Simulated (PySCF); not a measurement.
# GeB2H4O6: EPR calculation

GeB2H4O6, multiplicity 3, computed with UKS B3LYP, IGLO-III on B O, def2-TZVP-core on Ge, pcH-1 on H, non-relativistic, mean-field spin-orbit, GIAO (PySCF 2.14.0).

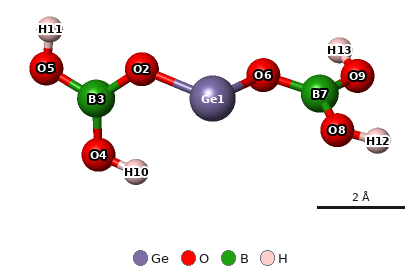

The input geometry (ball-and-stick view, seen at a tilt; atoms are numbered from 1 in the order of the input). Sticks mark near contacts.

Input file
```
{"job": {"kind": "epr"}, "charge": 0, "multiplicity": 3}
Ge    -0.016856    -0.767198     0.739581
O     -1.689316    -0.136594     0.903102
B     -2.697612    -0.256006    -0.050722
O     -2.560471    -0.914358    -1.226706
O     -3.888728     0.332784     0.228544
O      1.114552     0.553509     0.246091
B      2.440477     0.296192     0.020207
O      2.900065    -0.978329     0.177425
O      3.282565     1.296480    -0.357165
H     -1.673382    -1.281591    -1.335344
H     -3.869760     0.755638     1.092382
H      3.841873    -1.059317    -0.002503
H      2.826913     2.141265    -0.427519
```

The first line tells a small driver script what to run in PySCF; the rest is the geometry in Å.

Run on 1 CPU thread, shared host.

Launch command:
```bash
OMP_NUM_THREADS=1 python <driver script> task.json out
```

Output
```
UKS, coarse grid
  cycle   1  E = -2580.46371747  |g| = 1.79e+00
  cycle   2  E = -2578.84715864  |g| = 2.47e+00
  cycle   3  E = -2580.89941843  |g| = 5.51e-01
  cycle   4  E = -2581.01151722  |g| = 2.51e-01
  cycle   5  E = -2581.03036357  |g| = 8.13e-02
  cycle   6  E = -2581.03243959  |g| = 2.60e-02
  cycle   7  E = -2581.03263089  |g| = 1.11e-02
  cycle   8  E = -2581.03267985  |g| = 3.20e-03
  cycle   9  E = -2581.03268298  |g| = 1.79e-03
  cycle  10  E = -2581.03268294  |g| = 8.14e-04
UKS, final grid
  cycle   1  E = -2581.03267913  |g| = 1.63e-03
  cycle   2  E = -2581.03267512  |g| = 3.71e-03
  cycle   3  E = -2581.03268007  |g| = 1.89e-04
  cycle   4  E = -2581.03268008  |g| = 5.97e-05
  cycle   5  E = -2581.03268008  |g| = 2.86e-05
E = -2581.03268008 Eh   <S^2> = 2.0039 (exact 2.0000)
g shifts (ppm)      1          2          3
  rmc          -220       -220       -220
  gc             45         30          4
  oz_so      -18706     -10111        215
  total      -18881     -10301         -1
hyperfine (MHz)  atom isotope    a_iso     a_fc   dipolar eigenvalues
    0  73Ge    -287.66    -291.88    -34.26      5.02     29.24
    1   17O     -26.41     -26.22    -32.36     11.68     20.68
    2   11B       3.44       3.44     -2.28     -1.10      3.37
    3   17O      -4.78      -4.77     -3.33      1.57      1.76
    4   17O      -0.69      -0.71     -4.05      1.94      2.11
    5   17O     -14.18     -13.99    -28.29      6.69     21.61
    6   11B      -4.35      -4.36     -1.11     -0.79      1.90
    7   17O      -0.18      -0.18     -1.26      0.15      1.11
    8   17O      -0.66      -0.69     -2.32      0.78      1.54
    9    1H      -2.82      -2.83     -5.78     -2.65      8.43
   10    1H       0.36       0.38     -2.24     -0.41      2.64
   11    1H      -0.90      -0.90     -1.48     -0.99      2.47
   12    1H      -0.66      -0.65     -1.89     -0.68      2.56
zero-field splitting (cm-1)  D = -3.5191  E = -1.0370  (spin-spin -0.1656, spin-orbit -3.6335)
```

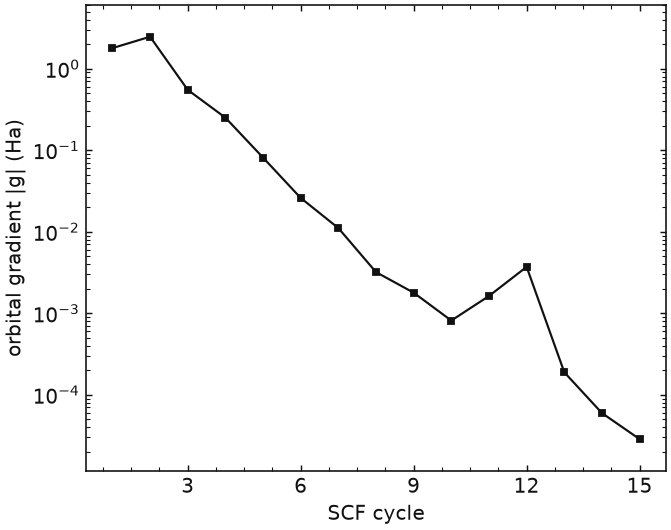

Convergence of the self-consistent field: orbital gradient |g| against the SCF cycle. All cycles printed in the log are drawn one after another.

Key numbers

- outcome: converged
- total energy: −2581.032680 hartree
- ⟨S²⟩: 2.004
- isotropic g: 1.9926
- wall time: 4.8 min
- peak memory: 2.2 GiB

Hardware used: one thread of Intel Xeon 6975P-C. The machine was shared with other jobs.
